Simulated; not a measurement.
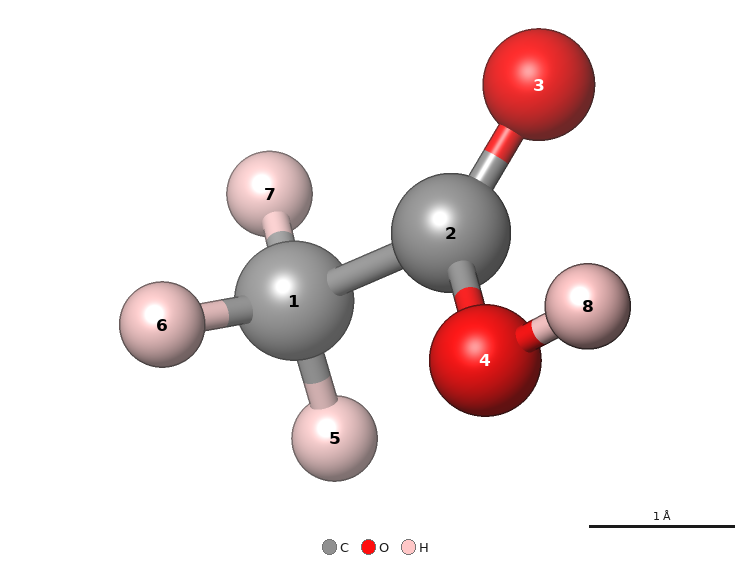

Orthographic view. Atoms fade into the background with distance from the viewer. The computed structure is the end point of a PBE0-D4/def2-TZVP optimisation. No frequency run is at hand to confirm it as a minimum.

Give the geometry as a Z-matrix, atoms in numerical order, with these reference atoms: 2 to 1; 3 to 2, 1; 4 to 2, 3, 1; 5 to 1, 2, 3; 6 to 1, 5, 2; 7 to 1, 6, 5; 8 to 4, 2, 3.

```
C  
C    1   1.495
O    2   1.200   1   126.0
O    2   1.346   3   122.4   1   180.0
H    1   1.092   2   109.7   3   120.5
H    1   1.092   5   107.3   2  -119.3
H    1   1.087   6   110.2   5   119.9
H    4   0.967   2   106.5   3     0.0
```

The PBE0-D4/def2-TZVP relaxation behind this (8 atoms in its input) took 7.5 s of wall time on one NVIDIA H100 GPU, with 6 threads (processor not recorded). The GPU was shared, and the program was a development build.
